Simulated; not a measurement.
System: CaZrN2, space group P6mm (No. 183), 4 atoms in the cell.

Space group P6mm (No. 183). a = 3.553 Å, b = 3.553 Å, c = 6.244 Å, α = 90.00°, β = 90.00°, γ = 120.00°
```
atom  site  symmetry       x       y       z
  Ca    1a       6mm  0.0000  0.0000  0.9171
  Zr    1a       6mm  0.0000  0.0000  0.4717
   N    2b       3m.  0.3333  0.6667  0.6447
```

Method: DFT PBE, scalar-relativistic, plane waves, PAW, no spin polarisation, 18×18×8 k mesh.

What does the calculation give for the electronic structure? The path is Γ–M–K–Γ–A–L–H–A|L–M|H–K.

A metal: 2 bands cross the Fermi level along this path. At L the nearest levels lie 0.38 eV below and 0.72 eV above the Fermi level. The density of states at the Fermi level is about 1.9 per eV and cell (mean within 0.25 eV), or 0.47 per atom. By projected weight, the states within 0.3 eV of the Fermi level are N 2p (45 %) and Zr 4d (40 %).

The structure is an invented one, so it need not be a known or stable phase.

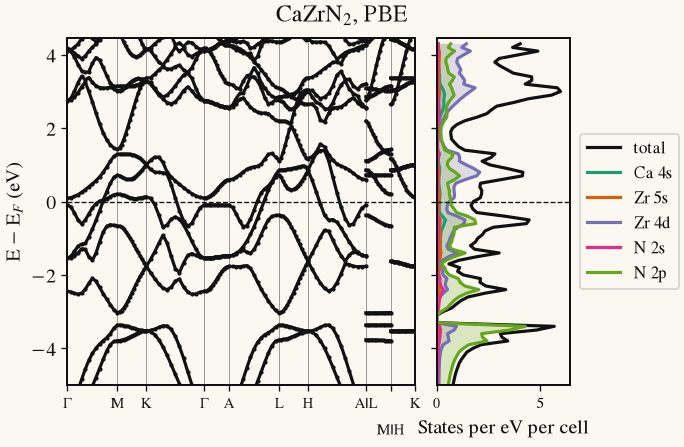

Band structure and density of states. Energies are counted from the Fermi level. The partial curves are projected on Löwdin-orthogonalised atomic shells; they sum to less than the total at higher energies, where shells without a projector contribute.

Cost: the PBE single point behind this (4 atoms in its input) took 71 s of wall time on one thread of Intel Xeon Platinum 8488C (Sapphire Rapids), with a peak memory of 0.65 GiB. The command was `dft run input.yaml --threads 1 --pin off --max-ram 2560MiB --backend cpu --events-out ev --progress --plain --runs-dir out`. The host was shared, so the time is rough. The program was a development build.
